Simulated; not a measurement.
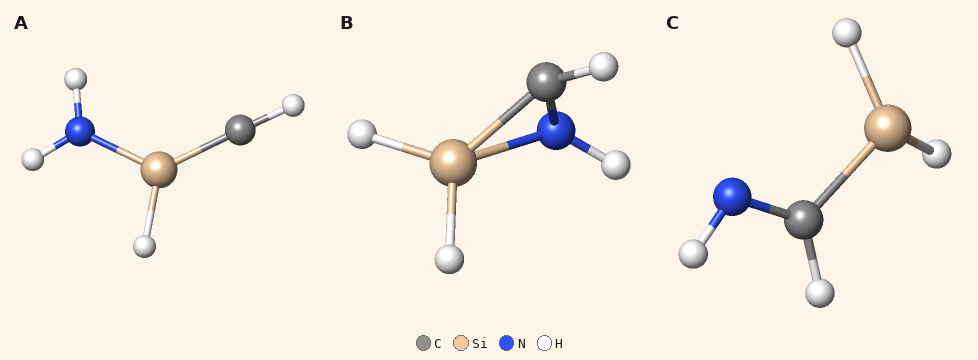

Simulated data, not a measurement (program: the program).

Charge 0, doublet.

Match each picture to its SMILES.
(1) [CH]1N[SiH2]1
(2) [CH]=[SiH]N
(3) [NH]C=[SiH2]

Answer. A is (2), B is (1), C is (3).

Timing: 3 timed runs behind this (inputs of 7 atoms) needed 45 to 50 s of wall time each, on 2 threads of various Arm Neoverse processors. The hosts were shared, and the program was a development build.
